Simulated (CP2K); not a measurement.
# CH2GeO2 (SMILES O=[C]1[O][GeH2]1): GFN2-xTB

Aim: the vertical ionisation energy of CH2GeO2 at GFN2-xTB, from 2 runs. 

The results are computed with CP2K 2026.2.

### 1 Starting point

CH2GeO2: 6 atoms, total charge 0, spin state singlet. As SMILES, `O=[C]1[O][GeH2]1`. Geometry: a rough force-field guess.

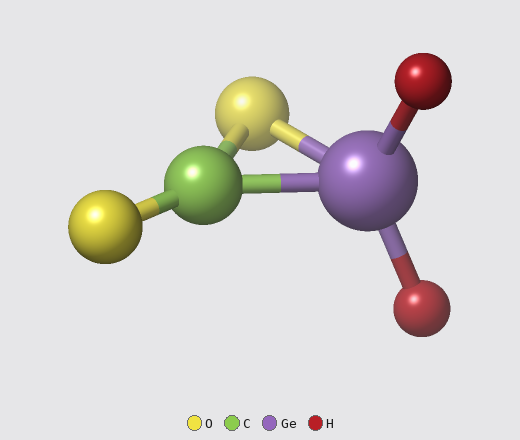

Viewed from a chosen angle; oxygen yellow, carbon green, germanium purple, hydrogen red.

### 2 Energy and gradient at GFN2-xTB

Input file job.inp:

```
&FORCE_EVAL
  METHOD QS
  &DFT
    &QS
      METHOD XTB
      EPS_DEFAULT 1.0E-10
      &XTB
        GFN_TYPE TBLITE
        &TBLITE
          METHOD GFN2
        &END
        CHECK_ATOMIC_CHARGES F
      &END
    &END
    &POISSON
      PERIODIC NONE
      POISSON_SOLVER ANALYTIC
    &END
    ! SCF settings
    &SCF
      SCF_GUESS ATOMIC
      EPS_SCF 1.0E-06
      MAX_SCF 150
      ADDED_MOS 2
      &DIAGONALIZATION
        ALGORITHM STANDARD
      &END
      &MIXING
        METHOD DIRECT_P_MIXING
        ALPHA 0.4
      &END
      &SMEAR ON
        METHOD FERMI_DIRAC
        ELECTRONIC_TEMPERATURE [K] 300
      &END
    &END
    ! extra output
    &PRINT
      &MOMENTS
        PERIODIC F
        REFERENCE COM
        MAX_MOMENT 1
      &END
      &MO ON
        ENERGIES T
        OCCUPATION_NUMBERS T
        NDIGITS 6
        &EACH
          QS_SCF 0
        &END
        ADD_LAST NUMERIC
      &END
      &HIRSHFELD OFF
      &END
    &END
  &END
  ! atoms, cell and kinds
  &SUBSYS
    ! vacuum box
    &CELL
      ABC 18.7 18.5 18.6
      PERIODIC NONE
    &END
    &COORD
      SCALED T
      O    0.57162299   0.43175946   0.56884409
      C    0.51436096   0.45358649   0.53358065
      O    0.44488503   0.43290541   0.49334946
      Ge   0.46797059   0.52608378   0.49709140
      H    0.50519519   0.55676486   0.43115591
      H    0.42837701   0.56824054   0.55988172
    &END
  &END
  &PRINT
    &FORCES ON
    &END
  &END
&END

&GLOBAL
  PROJECT job
  RUN_TYPE ENERGY_FORCE
  PRINT_LEVEL MEDIUM
&END
```

Command:

```console
$ OMP_NUM_THREADS=1 cp2k.psmp job.inp > job.out
```

Log:

```text
CP2K| version string:                                       CP2K version 2026.2
[...]
 GLOBAL| Method name                                                        CP2K
[...]
 GLOBAL| Run type                                                   ENERGY_FORCE
[...]
                             - Atoms:                                          6
[...]
                             - Spherical basis functions:                     23
[...]
 Number of electrons:                                                         22
[...]
  *** SCF run converged in    18 steps ***
[...]
  Fermi energy:                                                -0.35451184869619
[...]
 TB_DIPOLE| Moment [Debye]         -1.19783755       4.01102431      -1.20565514
 TB_DIPOLE| Derivative [a.u.]       0.00000000       0.00000000       0.00000000
[...]
 ENERGY| Total FORCE_EVAL ( QS ) energy [hartree]            -13.091160201105369
 FORCES| Atomic forces [hartree/bohr]
 FORCES|   Atom     x               y               z               |f|
 FORCES|      1 -1.31988643E-01  1.39175299E-02 -7.68543437E-02   1.53366521E-01
 FORCES|      2  1.19922605E-01 -8.73352761E-02  7.64004239E-02   1.66870928E-01
 FORCES|      3  6.13044031E-02 -5.27565779E-03  3.64505199E-02   7.15171504E-02
 FORCES|      4 -3.82793522E-02  8.56117495E-02 -1.56998303E-02   9.50850415E-02
 FORCES|      5 -1.26467437E-02 -4.67378513E-04  1.28859744E-03   1.27208118E-02
 FORCES|      6  1.68773092E-03 -6.45096689E-03 -2.15853672E-02   2.25918456E-02
 FORCES| Sum     6.28837260E-18  9.71445147E-17 -3.12250226E-17
 FORCES| Total atomic force                                       1.02233079E-16
[...]
```

Wall time 0.88 s (1 thread of Intel Xeon 6975P-C (Granite Rapids), shared host); peak memory 0.19 GiB.

### 3 The doublet cation at the same level

Input file calc.inp:

```
&GLOBAL
   PROJECT_NAME calc
   RUN_TYPE ENERGY_FORCE
   PRINT_LEVEL MEDIUM
&END GLOBAL

&FORCE_EVAL
   METHOD QUICKSTEP
   &DFT
      CHARGE 1
      MULTIPLICITY 2
      UKS T
      &QS
         METHOD XTB
         EPS_DEFAULT 1.0E-10
         &XTB
            GFN_TYPE TBLITE
            &TBLITE
               METHOD GFN2
            &END TBLITE
            CHECK_ATOMIC_CHARGES F
         &END XTB
      &END QS
      &POISSON
         PERIODIC NONE
         POISSON_SOLVER ANALYTIC
      &END POISSON
      &SCF
         SCF_GUESS ATOMIC
         EPS_SCF 1.0E-06
         MAX_SCF 150
         ADDED_MOS 8
         &DIAGONALIZATION
            ALGORITHM STANDARD
         &END DIAGONALIZATION
         &MIXING
            METHOD DIRECT_P_MIXING
            ALPHA 0.4
         &END MIXING
         &SMEAR ON
            METHOD FERMI_DIRAC
            ELECTRONIC_TEMPERATURE [K] 300
         &END SMEAR
      &END SCF
      &PRINT
         &MOMENTS
            PERIODIC F
            REFERENCE COM
            MAX_MOMENT 1
         &END MOMENTS
         &MO ON
            ENERGIES T
            OCCUPATION_NUMBERS T
            NDIGITS 6
            &EACH
               QS_SCF 0
            &END EACH
            ADD_LAST NUMERIC
         &END MO
         &HIRSHFELD OFF
         &END HIRSHFELD
      &END PRINT
   &END DFT
   &SUBSYS
      &CELL
         ABC 18.7 18.5 18.6
         PERIODIC NONE
      &END CELL
      &COORD
         SCALED T
         O    0.57162299   0.43175946   0.56884409
         C    0.51436096   0.45358649   0.53358065
         O    0.44488503   0.43290541   0.49334946
         Ge   0.46797059   0.52608378   0.49709140
         H    0.50519519   0.55676486   0.43115591
         H    0.42837701   0.56824054   0.55988172
      &END COORD
   &END SUBSYS
   &PRINT
      &FORCES ON
      &END FORCES
   &END PRINT
&END FORCE_EVAL
```

Command:

```console
$ OMP_NUM_THREADS=1 cp2k.psmp -i calc.inp -o calc.out
```

Log:

```text
CP2K| version string:                                       CP2K version 2026.2
[...]
 GLOBAL| Method name                                                        CP2K
[...]
 GLOBAL| Run type                                                   ENERGY_FORCE
[...]
                             - Atoms:                                          6
[...]
                             - Spherical basis functions:                     23
[...]
 Number of electrons:                                                         11
[...]
  *** SCF run converged in    21 steps ***
[...]
  Fermi energy:                                                -0.67708311005810
[...]
 TB_DIPOLE| Moment [Debye]          0.15507556       3.05488970      -0.15564507
 TB_DIPOLE| Derivative [a.u.]       0.00000000       0.00000000       0.00000000
[...]
 ENERGY| Total FORCE_EVAL ( QS ) energy [hartree]            -12.551795867557477
 FORCES| Atomic forces [hartree/bohr]
 FORCES|   Atom     x               y               z               |f|
 FORCES|      1 -1.63802607E-01  4.77617465E-02 -9.84438270E-02   1.96986460E-01
 FORCES|      2  1.36700201E-01 -1.73384273E-01  9.54206401E-02   2.40528896E-01
 FORCES|      3  9.48218616E-02  1.31366817E-02  5.47114642E-02   1.10259250E-01
 FORCES|      4 -6.85911254E-02  1.17693270E-01 -3.77632938E-02   1.41359522E-01
 FORCES|      5 -2.65849613E-03 -4.64158981E-05 -2.57830735E-03   3.70370422E-03
 FORCES|      6  3.53016519E-03 -5.16100860E-03 -1.13466761E-02   1.29555060E-02
 FORCES| Sum    -1.07119175E-16 -9.71445147E-17 -1.59594560E-16
 FORCES| Total atomic force                                       2.15364802E-16
[...]
```

It took 0.91 s on 1 thread of Intel Xeon 6975P-C (Granite Rapids), shared host; peak memory 0.19 GiB.

### 4 Outcome

At GFN2-xTB:

| quantity | value |
| --- | --- |
| singlet CH2GeO2: total energy | -13.09116 Eh |
| singlet CH2GeO2: dipole moment (from atomic charges alone) | 4.36 D |
| singlet CH2GeO2: HOMO energy | -11.12 eV |
| singlet CH2GeO2: LUMO energy | -8.75 eV |
| singlet CH2GeO2: HOMO–LUMO gap | 2.37 eV |
| singlet CH2GeO2: largest force on an atom | 8.581 eV/Å |
| doublet cation: total energy | -12.55180 Eh |
| doublet cation: HOMO energy (highest over α and β) | -18.61 eV |
| doublet cation: LUMO energy (lowest over α and β) | -18.24 eV |
| doublet cation: largest force on an atom | 12.368 eV/Å |
| vertical ionisation energy (to the doublet cation) | 14.677 eV |

**Reading.** Removing an electron at fixed nuclei costs 14.68 eV (1416 kJ/mol). The largest force (singlet CH2GeO2) is 8.58 eV/Å: the shape isn't a stationary point for this species at this level. xTB total energies overstate such differences by several eV unless an empirical shift is taken off; none is applied here. Mulliken charges (singlet CH2GeO2) run from -0.32 on O1 to +0.28 on C2.
